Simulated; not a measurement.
**CH$_{4}$BFOZn (SMILES CB[O][Zn][F]): density, localisation and related maps**

Input

```
crystal:
  periodic: [false, false, false]
  atoms:
    - { symbol: C, position_ang: [-0.3712, -1.0557, 0.0548] }
    - { symbol: B, position_ang: [0.722, -0.1378, 0.7041] }
    - { symbol: O, position_ang: [1.7737, 0.4056, -0.1295] }
    - { symbol: Zn, position_ang: [0.3382, 2.3844, -0.3806] }
    - { symbol: F, position_ang: [-1.08, 1.8713, -1.8383] }
    - { symbol: H, position_ang: [-1.4013, -0.505, 0.2079] }
    - { symbol: H, position_ang: [-0.2117, -1.1071, -1.0435] }
    - { symbol: H, position_ang: [-0.3894, -2.0015, 0.4999] }
    - { symbol: H, position_ang: [0.7082, 0.0995, 1.908] }
basis:
  gaussian: { orbitals: def2-SVP }
hamiltonian:
  xc: pbe0
  dispersion: d4
relax:
  f_tol: 0.015
  max_steps: 40
output:
  orbitals: {}
```

Launched as:

```sh
dft run input.yaml --threads 2 --pin off --max-ram 3072MiB --backend cpu --events-out ev --progress --plain --runs-dir out
```

The fields are those of the run's last geometry, not of the input's.

Theory: RKS PBE0-D4/def2-SVP.

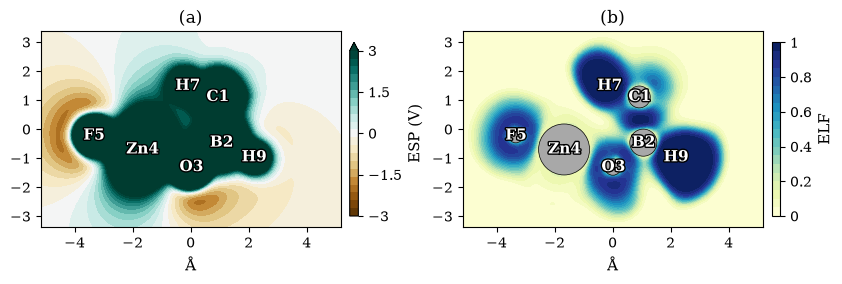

Figure 1. (a) electrostatic potential; (b) electron localisation function on the plane of atoms C1, B2 and O3. Grey discs cover the atomic cores in the ELF map.

### Interpret the plot.

- The plane passes through C, B, O, Zn, F and H nuclei.
- B–O (1.34 Å): the ELF peaks at about 0.90 between the atoms; a short, strongly polar bond.
- C–B (1.58 Å): the ELF peaks at about 1 between the atoms (localised, covalent bonding).
- Zn–F (1.73 Å): the ELF peaks at about 0.80 in the valence shell of F, 0.5 Å from its nucleus, and is about 0.15 at the midpoint.
- Zn–O (1.79 Å): the ELF peaks at about 0.85 in the valence shell of O, 0.6 Å from its nucleus, and is about 0.15 at the midpoint.
- C–H (1.11 Å): the ELF climbs to about 1 towards the hydrogen, as it does in any bond to H: an ordinary covalent bond to hydrogen.
- The ELF also peaks beside O3 and F5, away from the bonds: lone-pair regions.
- In this plane, outside the dense part of the molecule, the potential is most negative (−1.9 V) near F5.

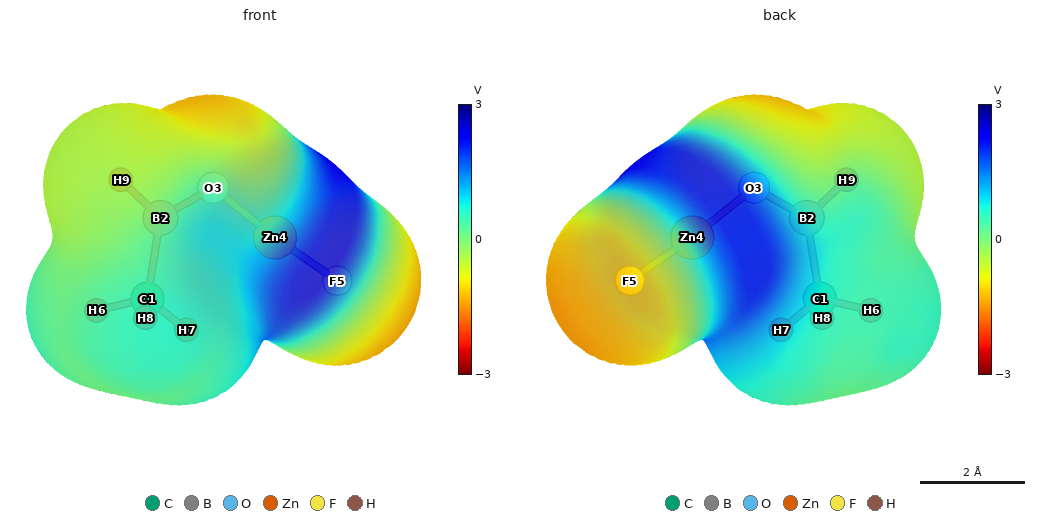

Figure 2. The electrostatic potential painted on the density surface at 0.001 e/bohr³, seen from the front and from behind; the colour scale runs from red (negative) to blue (positive).

### Describe the electrostatic potential map.

The most negative region (about −1.5 V, or −35 kcal/mol for a unit charge) lies over F5, the most positive (about +2.4 V, or +55 kcal/mol for a unit charge) over Zn4.

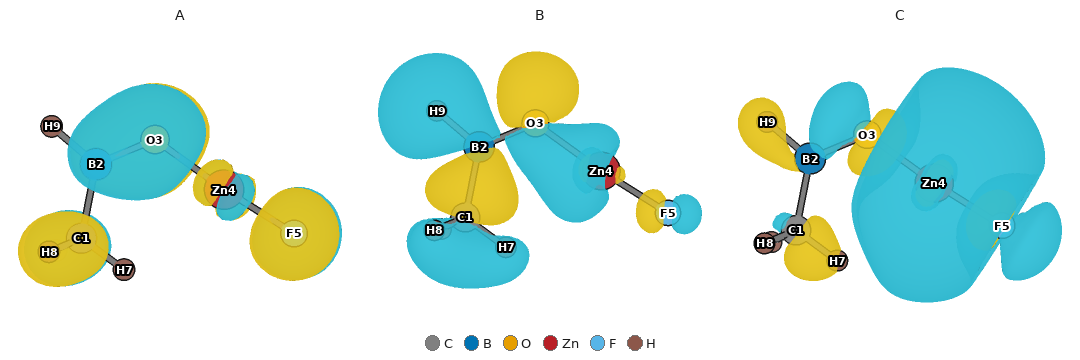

Figure 3. Three frontier orbitals at ±0.06 Å⁻³ᐟ² (yellow and cyan are the two phases), in no order.

### Which picture is the HOMO−1, the HOMO and the LUMO?

A is the HOMO−1 (−9.62 eV). It lies mainly on O3 (about 45 %), F5 (about 25 %), B2 (about 10 %) and Zn4 (about 10 %); largely a combination of lone pairs on O3 and F5. B is the HOMO (−7.79 eV). It lies mainly on O3 (about 30 %), B2 (about 20 %), C1 (about 20 %), H9 (about 20 %) and Zn4 (about 5 %). C is the LUMO (−1.31 eV). By Hirshfeld shares it lies mainly on Zn4 (about 65 %), F5 (about 15 %) and O3 (about 10 %).

### What is the HOMO–LUMO gap?

6.48 eV between the orbital energies.

The PBE0-D4/def2-SVP relaxation behind this (9 atoms in its input) needed 63 s of wall time on 2 threads of Intel Xeon Platinum 8488C (Sapphire Rapids), with a peak memory of 0.27 GiB. The host was shared, and the program was a development build.
